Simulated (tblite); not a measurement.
# C2H4FNSi: dissociation calculation

- system: C2H4FNSi, SMILES FC1=C([SiH3])N1
- method: GFN2-xTB, R-SCC (tblite 0.8.0)

The geometry comes from this level: GFN2-xTB.

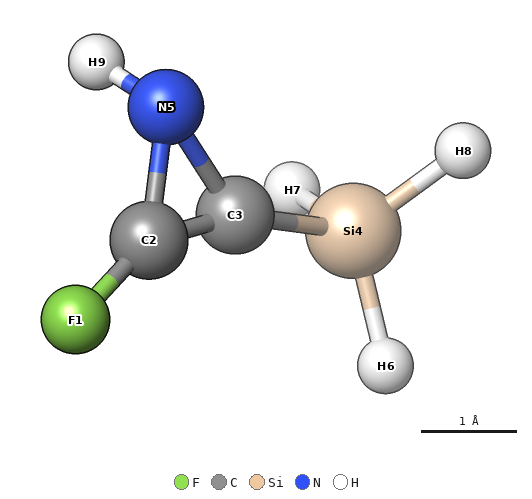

*The structure as given in the input (ball-and-stick view, seen at a tilt; atoms are numbered from 1 in the order of the input).*

The input (job.py)
```python
import json
import numpy as np
from tblite.interface import Calculator
from rdkit import Chem

mol = Chem.MolFromMolFile("molecule.sdf", removeHs=False, sanitize=False)
symbols = [a.GetSymbol() for a in mol.GetAtoms()]
numbers = np.array([a.GetAtomicNum() for a in mol.GetAtoms()])
positions = mol.GetConformer().GetPositions() / 0.5291772

def run(atoms, charge, uhf):
    tb = Calculator("GFN2-xTB", numbers[atoms], positions[atoms], charge=charge, uhf=uhf)
    tb.set("verbosity", 0)
    return tb.singlepoint()

sp = run(list(range(len(numbers))), 0, 0)
a, b = [0, 1, 2, 3, 4, 6, 7, 8], [5]  # atoms on either side of the bond
channels = [[0, 1, 0, 1], [1, 0, -1, 0]]  # charge and unpaired electrons of a, then of b
print(f"whole molecule: E = {sp.get('energy'):.8f} Eh")
print("fragment a:", " ".join(symbols[i] for i in a), "  fragment b:", " ".join(symbols[i] for i in b))
de = []
for qa, na, qb, nb in channels:
    ea, eb = run(a, qa, na).get("energy"), run(b, qb, nb).get("energy")
    de.append(float(ea + eb - sp.get("energy")))
    print(f"a({qa:+d}, {na}) + b({qb:+d}, {nb}): E(a) = {ea:.6f}, E(b) = {eb:.6f} Eh, snapping energy {de[-1] * 627.5095:.3f} kcal/mol")
out = {k: np.asarray(sp.get(k)).tolist() for k in ("energy", "gradient", "charges", "dipole", "orbital-energies", "orbital-occupations")}
out.update(symbols=symbols, positions=(positions * 0.529177210903).tolist(), snap=de)
json.dump(out, open("results.json", "w"))
```

File molecule.sdf
```

     RDKit          3D

  9  9  0  0  0  0  0  0  0  0999 V2000
    1.8137   -2.0611    0.6799 F   0  0  0  0  0  0  0  0  0  0  0  0
    1.2898   -0.9233    0.3065 C   0  0  0  0  0  0  0  0  0  0  0  0
    0.2886   -0.1979   -0.0593 C   0  0  0  0  0  0  0  0  0  0  0  0
   -1.4250    0.3696   -0.4742 Si  0  0  0  0  0  4  0  0  0  0  0  0
    1.7200    0.4150    0.1640 N   0  0  0  0  0  0  0  0  0  0  0  0
   -2.1847   -0.8522   -0.7278 H   0  0  0  0  0  0  0  0  0  0  0  0
   -1.9458    1.0918    0.6903 H   0  0  0  0  0  0  0  0  0  0  0  0
   -1.3710    1.2488   -1.6390 H   0  0  0  0  0  0  0  0  0  0  0  0
    1.8142    0.9092    1.0595 H   0  0  0  0  0  0  0  0  0  0  0  0
  2  1  1  0
  3  2  2  0
  4  3  1  0
  5  3  1  0
  5  2  1  0
  6  4  1  0
  7  4  1  0
  8  4  1  0
  9  5  1  0
M  END
$$$$
```

Launched with:
```bash
python job.py
```

The program's output
```
whole molecule: E = -15.58115586 Eh
fragment a: F C C Si N H H H   fragment b: H
a(+0, 1) + b(+0, 1): E(a) = -15.009540, E(b) = -0.393483 Eh, snapping energy 111.780 kcal/mol
a(+1, 0) + b(-1, 0): E(a) = -14.583289, E(b) = -0.610747 Eh, snapping energy 242.922 kcal/mol
```

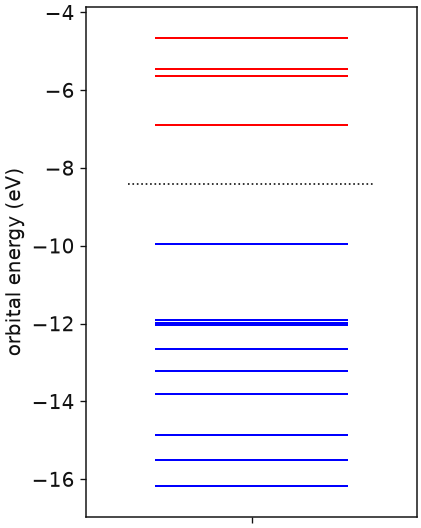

*Orbital energies near the frontier; the dotted line parts filled from empty levels, and levels within 0.02 eV of each other stand side by side.*

Highest filled −9.94 eV, lowest empty −6.88 eV, 3.06 eV apart.

Summary

```tsv
quantity	value
outcome	converged
total energy	−15.581156 hartree
basis functions	29
largest force	0.013 eV/Å
HOMO	−9.94 eV
LUMO	−6.88 eV
dipole moment	2.39 D
hardware	1 thread of Intel Xeon @ 2.50GHz (Skylake/Cascade Lake), 189 GiB of memory available, shared host
peak memory	0.07 GiB
```

Cost: the tblite run behind this (9 atoms in its input) took 0.48 s of wall time on one thread of Intel Xeon at 2.5 GHz (Skylake/Cascade Lake). The machine was shared with other jobs, which can slow a run.
